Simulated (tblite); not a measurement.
# C₅H₁₆BNSi₂: frequency calculation

System: C₅H₁₆BNSi₂.
Method: GFN2-xTB harmonic vibrations, gas phase (tblite 0.8.0).

It belongs to a series of runs on one base structure; here: H on C replaced by C2H5.

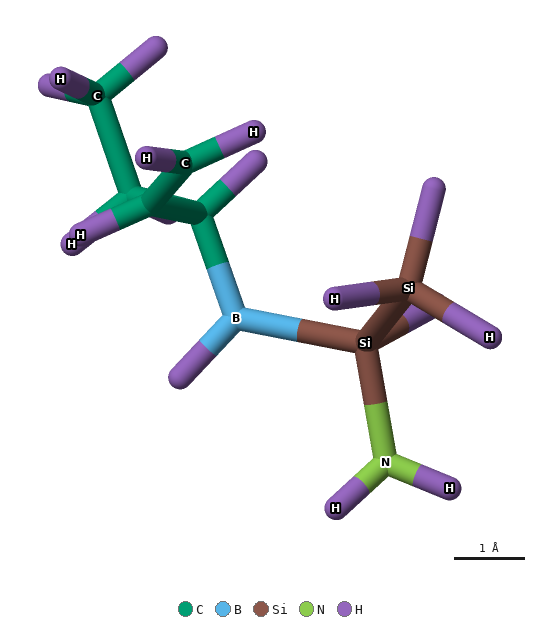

**Figure 1.** The input geometry (stick view, seen at a tilt).

Input:
```
{"job": {"kind": "ir", "xc": "GFN2-xTB", "basis": "xTB"}, "charge": 0, "multiplicity": 1}
C     -0.781556     1.782783     1.108386
C     -1.102382     0.501360     1.030147
C     -0.936696    -0.354873    -0.195800
B      0.433126    -1.054793     0.179472
Si     2.114689    -0.432095    -0.584190
N      3.358649    -1.583082    -0.183127
Si     2.721169     1.754134    -0.022663
C     -2.140943    -1.290567    -0.374295
C     -3.423017    -0.518920    -0.667890
H     -0.384023     2.322862     0.265006
H     -0.916802     2.350010     2.014097
H     -1.496865    -0.011440     1.898563
H     -0.873915     0.297018    -1.072732
H      0.381324    -1.901188     0.992542
H      2.166602    -0.484718    -2.065667
H      3.374319    -1.983474     0.740336
H      4.303364    -1.418177    -0.490639
H      2.406691     2.117649     1.366303
H      2.062786     2.764432    -0.858350
H      4.160503     2.007441    -0.171882
H     -1.934451    -1.976553    -1.199593
H     -2.274583    -1.890841     0.528419
H     -4.261820    -1.201226    -0.789231
H     -3.649691     0.168109     0.144873
H     -3.317412     0.060293    -1.582949
```

The first line tells a small driver script what to run in tblite; the rest is the geometry in Å.

Hardware: 1 CPU thread, shared host.

Launched with:
```bash
OMP_NUM_THREADS=1 python <driver script> task.json out
```

What the program printed:
```
mode    cm-1     km/mol
  1      11.5      0.07
  2      49.5      0.94
  3      53.1      2.25
  4      86.2      0.60
  5     120.2      0.75
  6     122.8      0.36
  7     126.5      0.67
  8     154.7      3.18
  9     183.2     12.89
 10     201.3      9.20
 11     205.3      3.42
 12     236.8      1.29
 13     242.5      2.58
 14     319.7      1.78
 15     385.8      6.58
 16     413.3     27.98
 17     418.9     11.47
 18     431.7      4.68
 19     472.7      0.78
 20     503.9    258.85
 21     565.4     77.24
 22     610.2     20.31
 23     670.2     94.95
 24     682.9    109.98
 25     714.1     15.25
 26     788.7    553.35
 27     807.8     10.91
 28     817.4      7.19
 29     822.2    113.52
 30     834.1    166.01
 31     856.3    204.11
 32     880.2     26.25
 33     891.6      5.99
 34     949.0     10.04
 35     988.5      8.18
 36    1021.9     19.75
 37    1024.3      5.64
 38    1056.2      6.26
 39    1093.2      3.24
 40    1128.3     24.35
 41    1151.3     33.62
 42    1222.4     10.54
 43    1251.3      3.27
 44    1286.7      1.37
 45    1309.0      1.48
 46    1346.8      7.52
 47    1413.5      1.57
 48    1414.4      2.21
 49    1494.6      0.05
 50    1502.2      2.97
 51    1507.2      0.87
 52    1541.5     37.25
 53    1682.7      5.85
 54    2074.7    307.87
 55    2191.7    425.73
 56    2200.7    341.36
 57    2213.5    234.47
 58    2606.6    131.20
 59    2936.2     37.77
 60    2963.2     46.27
 61    2978.5     33.48
 62    3027.6     57.63
 63    3028.8     47.53
 64    3035.4     25.59
 65    3046.5     42.99
 66    3098.7     13.94
 67    3122.1     56.60
 68    3476.0      1.43
 69    3508.9      2.57
```

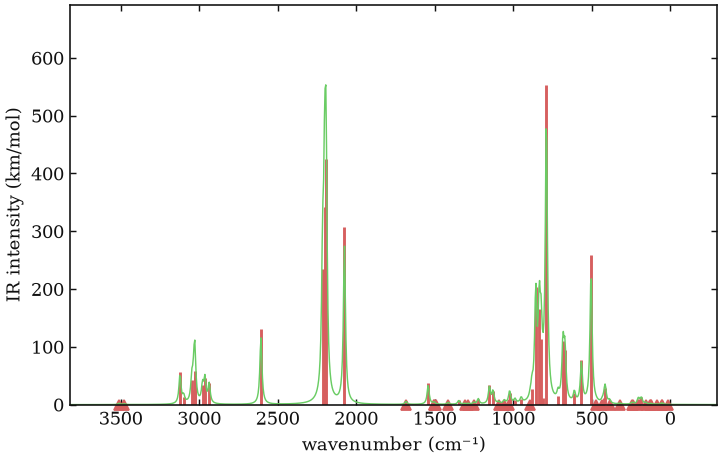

**Figure 2.** Harmonic infrared spectrum, unscaled: sticks (degenerate modes added up, dark ones marked on the axis) with a Lorentzian envelope of 16 cm⁻¹ full width, scaled to the tallest stick. 69 modes from 12 to 3509 cm⁻¹, none imaginary. The strongest line is at 789 cm⁻¹ (553 km/mol).

Results in brief:

| quantity | value |
| --- | --- |
| outcome | converged |
| total energy | −718.9453 eV |
| zero-point energy | 122.3350 kcal/mol |
| wall time | 2.6 s |
| peak memory | 0.18 GiB |

Hardware: one thread of Arm Neoverse N1. The machine was shared with other jobs.
